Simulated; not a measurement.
# Ca on Co(0001): the work function

The potential energy of an electron, averaged over planes parallel to the surface, for a clean slab of Co(0001) and one with Ca on its upper face (PBE). Zero is each slab's Fermi level.

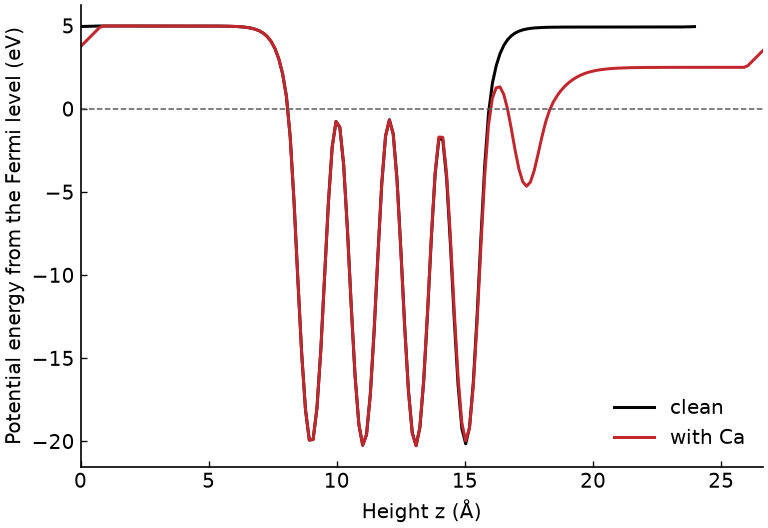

There is one Ca atom to 21.8 Å² of surface. Ca lowers the work function of the covered face from 4.93 to 2.50 eV; the bare lower face of the same slab stays at 4.99 eV. A drop means that the layer carries a dipole with its positive end outwards, of 0.29 e Å for each adsorbate. The slopes at the cell's edges are the counter-step of the dipole correction.

Values given without a source come from calculations.

Run times and hardware (PBE, spin-polarised, cutoff 420 eV), all on 4 threads of Arm Neoverse V1, shared host:

| run | formula | atoms | k-mesh | wall time |
| --- | --- | --- | --- | --- |
| relaxation of atoms | Co | 4 | 12×12×1 | 34 s |
| relaxation of atoms and DOS | CaCo16 | 17 | 6×6×1 | 8 min |
